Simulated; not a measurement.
## Electronic structure of C4H6N2SSe (SMILES [SeH]CCc1ncsn1) in real space

Input

```
crystal:
  periodic: [false, false, false]
  atoms:
    - {symbol: C, position_ang: [-1.998709, -1.308933, 0.068053]}
    - {symbol: C, position_ang: [-0.516066, -1.646001, 0.155910]}
    - {symbol: C, position_ang: [0.270379, -0.904281, -0.877065]}
    - {symbol: C, position_ang: [1.017213, 0.887996, -1.855064]}
    - {symbol: N, position_ang: [0.288777, 0.466369, -0.865228]}
    - {symbol: N, position_ang: [0.934504, -1.535874, -1.816362]}
    - {symbol: S, position_ang: [1.664785, -0.405277, -2.783459]}
    - {symbol: Se, position_ang: [-3.102533, -2.226524, 1.392335]}
    - {symbol: H, position_ang: [-2.540809, -1.503495, 2.544407]}
    - {symbol: H, position_ang: [-2.412599, -1.626840, -0.900924]}
    - {symbol: H, position_ang: [-2.159652, -0.225690, 0.155029]}
    - {symbol: H, position_ang: [-0.133272, -1.364828, 1.150781]}
    - {symbol: H, position_ang: [-0.349501, -2.722960, 0.024038]}
    - {symbol: H, position_ang: [1.204298, 1.941619, -2.077692]}
basis:
  gaussian:
    orbitals: def2-SVPD
output:
  forces: true
  orbitals: {seedname: orbitals}
hamiltonian:
  xc: pbe0
```

Run with:

```sh
dft run input.yaml --threads 4 --pin off --max-ram 7830MiB --events-out events.jsonl --progress --plain --runs-dir runs
```

Geometry: PBE0-D3(BJ)/def2-SVP.

Theory: isolated molecule in a Gaussian basis; Kohn-Sham density functional theory, functional PBE0.

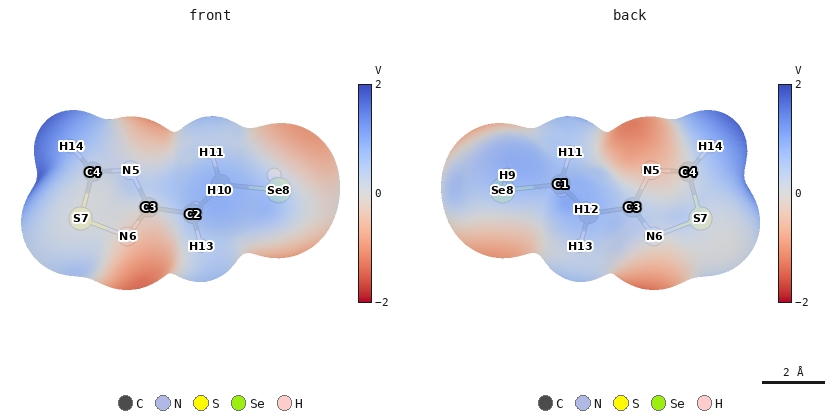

Figure 1. The molecular electrostatic potential painted on the density surface at 0.002 e/bohr³, seen from the front and from behind; the colour scale runs from red (negative) to blue (positive).

### Where is the surface potential most negative and most positive?

The most negative region (about −1.3 V) lies over N6, the most positive (about +1.7 V) over C4, S7 and H14. N6 is a likely acceptor of a hydrogen bond.

### How polar is the molecule by this calculation?

Its dipole moment is 2.46 D.

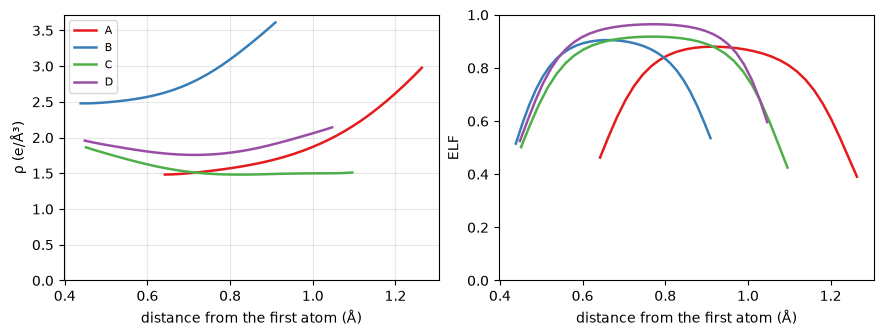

Figure 2. Total electron density and electron localisation function along straight lines between neighbouring atoms. The curves leave out the atomic cores.

### Which curve belongs to which contact (C–C, C–N, C–S and S–N)? The first atom named is at distance zero.

Curve A: S–N (1.66 Å): the density is about 1.6 e/Å³ at the midpoint; the ELF peaks at about 0.90 between the atoms: localised, covalent bonding. Curve B: C–N (1.30 Å): ρ is about 2.6 e/Å³ halfway; the ELF peaks at about 0.90 between the atoms: localised, covalent bonding. Curve C: C–S (1.72 Å): the density is about 1.5 e/Å³ at the midpoint; the ELF peaks at about 0.90 between the atoms (localised, covalent bonding). Curve D: C–C (1.50 Å): ρ at the midpoint is about 1.8 e/Å³; the ELF peaks at about 0.95 between the atoms: a shared electron pair.

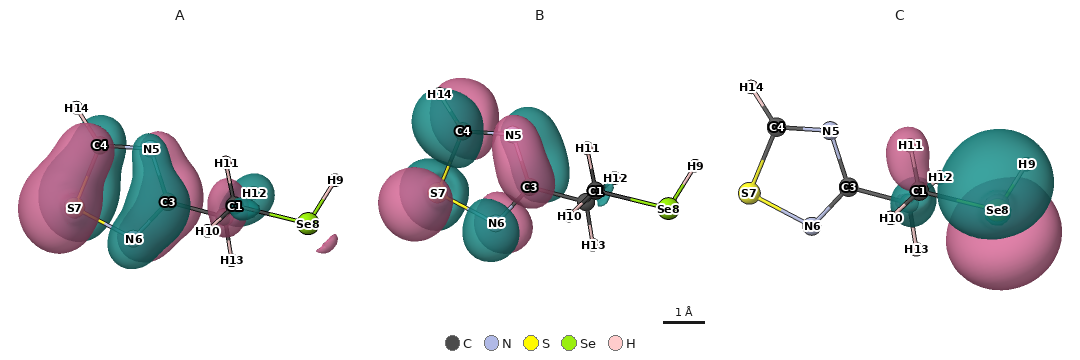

Figure 3. Three frontier orbitals at ±0.1 Å⁻³ᐟ² (teal and pink are the two phases), in no order.

### Order the three orbitals by energy and name them.

A is the HOMO−1 (−8.07 eV). Its weight (Hirshfeld) is mainly on S7 (about 40 %), C3 (about 15 %), N6 (about 15 %) and C4 (about 10 %). C is the HOMO (−6.60 eV). Its weight (Hirshfeld) is mainly on Se8 (about 85 %); largely a lone pair of Se8. B is the LUMO (−1.53 eV). It lies mainly on C4 (about 30 %), S7 (about 25 %), N6 (about 15 %), N5 (about 10 %) and C3 (about 10 %).

### What is the HOMO–LUMO gap?

5.07 eV between the orbital energies.

Run time: the run behind this (14 atoms in its input) took 9 s on 4 threads of Arm Neoverse V2. The host was shared with other jobs. The program was a development build.
